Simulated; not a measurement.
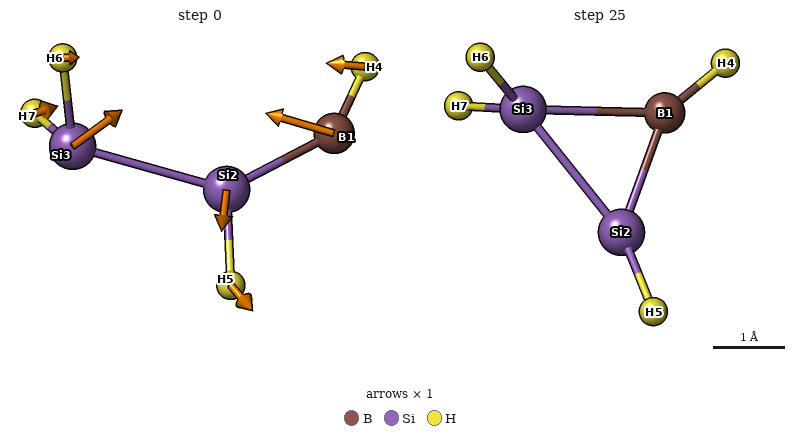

The structure of BSi2H4 (multiplicity 2) before (left) and after (right) a relaxation, at one scale. The orange arrows give the displacements, at their true length.

Style: ball-and-stick. Shown at a tilt.

The calculation used UKS PBE0-D4/def2-TZVP. (force threshold 0.005 eV/Å; at most 200 steps)

**What changed between the two?**

The largest move after the best rigid fit is that of B1, 1.03 Å. Largest moves by element: B 1.03 Å, Si 0.94 Å, H 0.58 Å. Near-neighbour distances that change, for instance: B1–Si3 3.800 → 2.060 Å, B1–Si2 1.839 → 1.908 Å, Si2–Si3 2.272 → 2.236 Å, B1–H4 1.163 → 1.187 Å. Bond angles that change, for instance: B1–Si2–Si3 134.9° → 59.0°, Si3–Si2–H5 104.9° → 144.9°, B1–Si2–H5 120.3° → 139.8°. The energy falls by 1.557 eV in 23 accepted moves (25 points after the start). Largest force component: 0.96 eV/Å at the start, 0.0026 eV/Å at the end. The line search rejected the trial steps at points 13, 16 of the run, counted from 0. The run took 2.4 min on 2 threads of Arm Neoverse V1 (shared host).
